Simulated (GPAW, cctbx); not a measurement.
# ZnCu: does the functional change the density? PBE, LDA, revPBE and r²SCAN

ZnCu (space group Pm3̄m, No. 221), with a = 2.971 Å. The same cell was run with PBE, LDA, revPBE and r²SCAN in GPAW, and the bars show how far three structure factors of the conventional cell lie from those by PBE. The geometry is the one relaxed with PBE. Core electrons are frozen as in free atoms, for r²SCAN as in those by PBE.

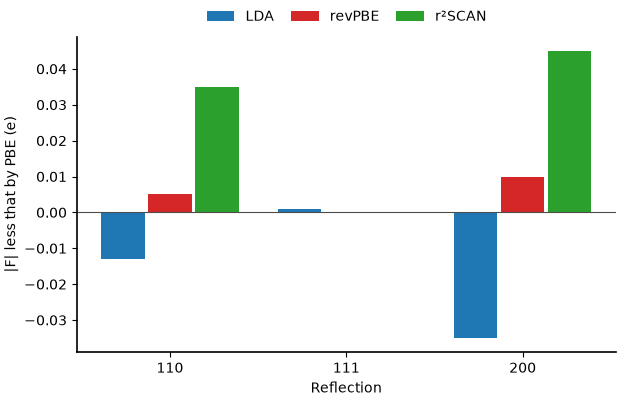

| functional | F(110) (e) | F(111) (e) | F(200) (e) |
| --- | --- | --- | --- |
| PBE | 44.487 | 0.932 | 37.757 |
| LDA | 44.474 | 0.933 | 37.722 |
| revPBE | 44.492 | 0.932 | 37.767 |
| r²SCAN | 44.522 | 0.932 | 37.802 |

The largest difference is 0.045 e, by r²SCAN on 200. For comparison, bonding itself changes |F| of 200 by −0.084 e with PBE, so the functional matters on that scale. Whether ZnCu takes this structure at room conditions isn't tested here.

Unless a measurement is named, the values are calculated.

Measured cost of the runs behind these results (ZnCu), on shared hosts:

| program | run | level | atoms | k-mesh | cutoff | hardware | runs | wall time |
| --- | --- | --- | --- | --- | --- | --- | --- | --- |
| GPAW | SCF and density | PBE | 2 | 8×8×8 | 450 eV | 4 MPI ranks of Arm Neoverse V2 | 1 | 4.6 s |
| cctbx | structure factors | – | – | – | – | 1 thread of Arm Neoverse V2 | 2 | 0.22 to 0.23 s each |
| GPAW | SCF and density | LDA | 2 | 8×8×8 | 450 eV | 4 MPI ranks of Arm Neoverse V2 | 1 | 4.3 s |
| GPAW | SCF and density | revPBE | 2 | 8×8×8 | 450 eV | 4 MPI ranks of Arm Neoverse V2 | 1 | 4.6 s |
| GPAW | SCF and density | r2SCAN | 2 | 8×8×8 | 450 eV | 4 MPI ranks of Arm Neoverse V2 | 1 | 7.1 s |

Each time is that of one step. Some steps read the files of earlier runs, which need not all be listed here.
